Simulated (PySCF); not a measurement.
CH8AsSSi2 (doublet)

```yaml
atoms:
  - { symbol: C, position_ang: [2.3742, -0.7432, -0.0410] }
  - { symbol: S, position_ang: [1.4155, 0.3036, -1.1601] }
  - { symbol: Si, position_ang: [-0.2898, 0.6750, 0.1347] }
  - { symbol: Si, position_ang: [-1.3706, -1.3074, 0.5683] }
  - { symbol: As, position_ang: [-1.4744, 2.5230, -0.6902] }
  - { symbol: H, position_ang: [1.8249, -1.6580, 0.1636] }
  - { symbol: H, position_ang: [2.5709, -0.2058, 0.8820] }
  - { symbol: H, position_ang: [3.3083, -0.9744, -0.5432] }
  - { symbol: H, position_ang: [0.3828, 1.1316, 1.3765] }
  - { symbol: H, position_ang: [-2.8277, -1.2151, 0.7303] }
  - { symbol: H, position_ang: [-1.1417, -2.4731, -0.2976] }
  - { symbol: H, position_ang: [-2.3201, 1.6499, -1.5709] }
  - { symbol: H, position_ang: [-2.4567, 2.2945, 0.4297] }
```

Geometry: GFN2-xTB.

Theory: UKS B3LYP, def2-TZVP-core on As, pcH-1 on C H S Si, non-relativistic, mean-field spin-orbit, GIAO (PySCF).

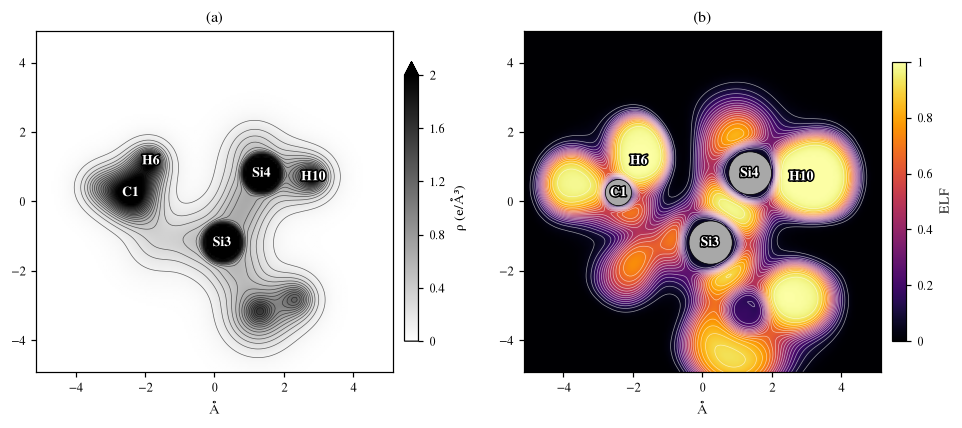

Figure 1. (a) total electron density; (b) ELF on the plane of atoms Si3, Si4 and H10. Grey discs cover the atomic cores in the ELF map.

**Read the bonding off the picture.**

- The section cuts through C, Si and H sites.
- Si–Si (2.30 Å): ρ is about 0.66 e/Å³ halfway; the ELF peaks at about 1 between the atoms: localised, covalent bonding.
- C–H (1.09 Å): ρ at the midpoint is about 2 e/Å³; the ELF climbs to about 1 towards the hydrogen, as it does in any bond to H (an ordinary covalent bond to hydrogen).
- Si–H (1.47 Å): ρ is about 0.79 e/Å³ halfway; the ELF climbs to about 1 towards the hydrogen.

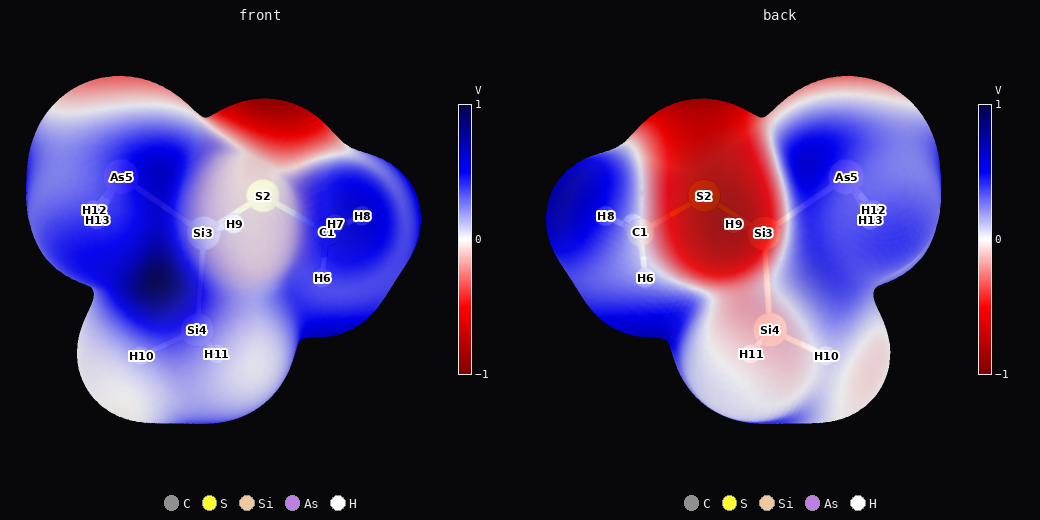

Figure 2. The electrostatic potential painted on the density surface at 0.001 e/bohr³, seen from the front and from behind; the colour scale runs from red (negative) to blue (positive).

**Which sites attract a positive test charge, and which a negative one?**

A positive charge is drawn to the negative regions and a negative charge to the positive ones. The most negative region (about −0.9 V) lies over S2, the most positive (about +0.9 V) over Si3 and Si4.

Run time: the PySCF run behind this (13 atoms in its input) needed 2.8 min (wall time) on one thread of Arm Neoverse V1, with a peak memory of 1.3 GiB. The host was shared with other jobs, which can slow a run.
